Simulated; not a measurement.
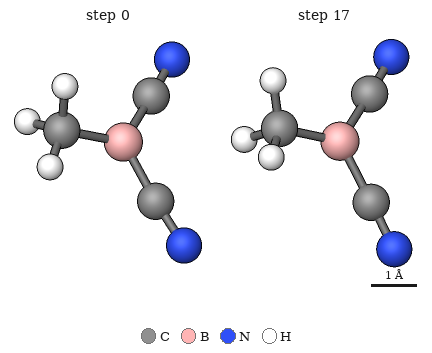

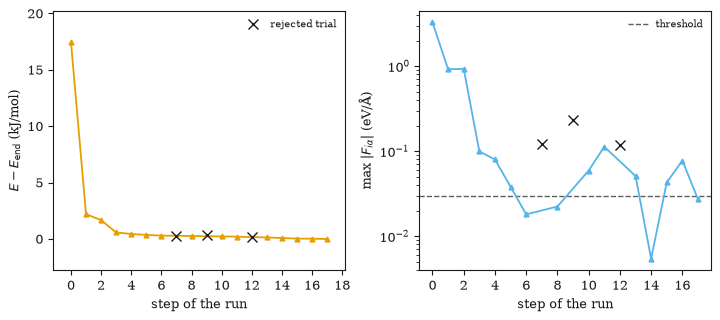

First and last geometry of a relaxation of C3H3BN2 (coarse preliminary run), with the history of the run. The picture is a ball-and-stick view, seen at a tilt.

The start comes from a force field.

Method: RKS PBE-D4/def2-SVP.

The input:
```yaml
crystal:
  periodic: [false, false, false]
  atoms:
    - {symbol: C, position_ang: [-0.416900, -0.636800, 0.988400]}
    - {symbol: B, position_ang: [0.123700, 0.159000, -0.291700]}
    - {symbol: C, position_ang: [0.890900, -0.608800, -1.366400]}
    - {symbol: N, position_ang: [1.597800, -1.181800, -2.156100]}
    - {symbol: C, position_ang: [-0.093600, 1.664000, -0.475800]}
    - {symbol: N, position_ang: [-0.264000, 2.824800, -0.585300]}
    - {symbol: H, position_ang: [-1.542300, -0.477000, 0.995800]}
    - {symbol: H, position_ang: [-0.172300, -1.654500, 0.930000]}
    - {symbol: H, position_ang: [-0.034800, -0.135200, 1.944000]}
basis:
  gaussian: {orbitals: def2-SVP}
hamiltonian: {xc: pbe, dispersion: d4}
relax: {f_tol: 0.03, max_steps: 200}
```

**Read the history and describe the run.**

It converged. The largest moves after the best rigid fit, 0.41 Å, are those of H7 and H9. By element the largest moves are H 0.41 Å, N 0.26 Å, C 0.11 Å, B 0.05 Å. Among the contacts that change: C1–H8 1.048 → 1.106 Å, C1–B2 1.601 → 1.558 Å, C1–H9 1.145 → 1.108 Å, C3–N4 1.205 → 1.175 Å. Bond angles that change, for instance: H7–C1–H8 111.6° → 106.5°, B2–C3–N4 174.2° → 178.3°, B2–C1–H9 109.7° → 113.4°. Among other motions, groups turn about C1–B2 by about 25°. The energy falls by 17.5 kJ/mol in 14 accepted moves (17 points after the start). The largest force component goes from 3.3 to 0.027 eV/Å. The line search rejected the trial steps at points 7, 9, 12 of the run, counted from 0. The forces were under the threshold at step 6 (counted from 0), but the run went on from there.

```
step  E − E(0), kJ/mol  largest force component, eV/Å      note
   0              0.00                         3.2700          
   1            -15.26                         0.9198          
   2            -15.80                         0.9270          
   3            -16.89                         0.0995          
   4            -17.03                         0.0799          
   5            -17.10                         0.0382          
   6            -17.17                         0.0181          
   7            -17.16                         0.1220  rejected
   8            -17.20                         0.0223          
   9            -17.11                         0.2336  rejected
  10            -17.24                         0.0592          
  11            -17.26                         0.1126          
  12            -17.25                         0.1184  rejected
  13            -17.33                         0.0511          
  14            -17.38                         0.0054          
  15            -17.43                         0.0429          
  16            -17.44                         0.0774          
  17            -17.47                         0.0273
```

The run behind this (9 atoms in its input) took 33 s of wall time on 2 threads (processor not recorded). The program was a development build.
